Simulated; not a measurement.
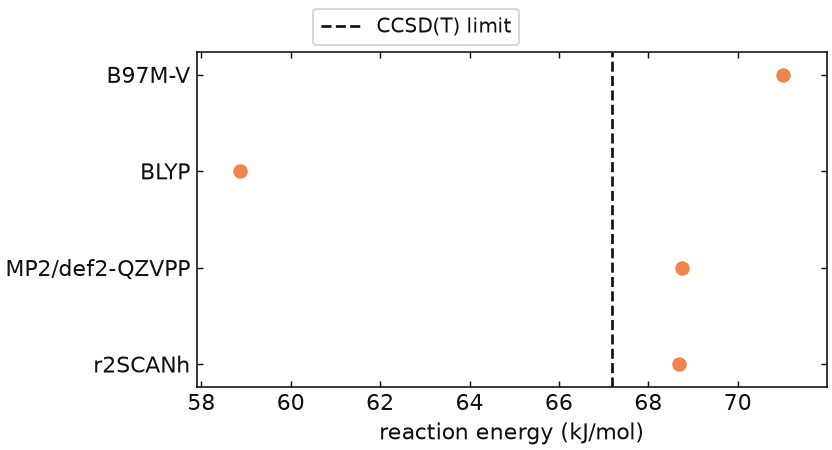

Electronic reaction energy of C₃H₇FO (COC(C)F) + SiNH₂F₃ (N[Si](F)(F)F) → CH₄F₃NSi (CN[Si](F)(F)F) + C₂H₅FO (COCF) (SMILES in brackets) at several levels (functionals in def2-TZVPP unless a basis is named), isolated molecules at PBE0-D4 triple-zeta geometries, minima by their frequencies, no zero-point or thermal terms. The line is frozen-core CCSD(T) at the basis limit (MP2 extrapolated from triple and quadruple zeta, plus CCSD(T) less MP2 in a smaller set). No dispersion term is added to BLYP and r2SCANh. The distance of MP2/def2-QZVPP to the limit includes basis error.

Which level comes closest to the line (CCSD(T) limit), and which misses most?

Closest r2SCANh (68.7 kJ/mol) and MP2/def2-QZVPP (68.7 kJ/mol), against 67.2 kJ/mol; farthest BLYP (58.9 kJ/mol).

What range do the values span, the line included?

From 58.9 kJ/mol (BLYP) to 71.0 kJ/mol (B97M-V).

Known limits of this run: one conformer of each flexible molecule.
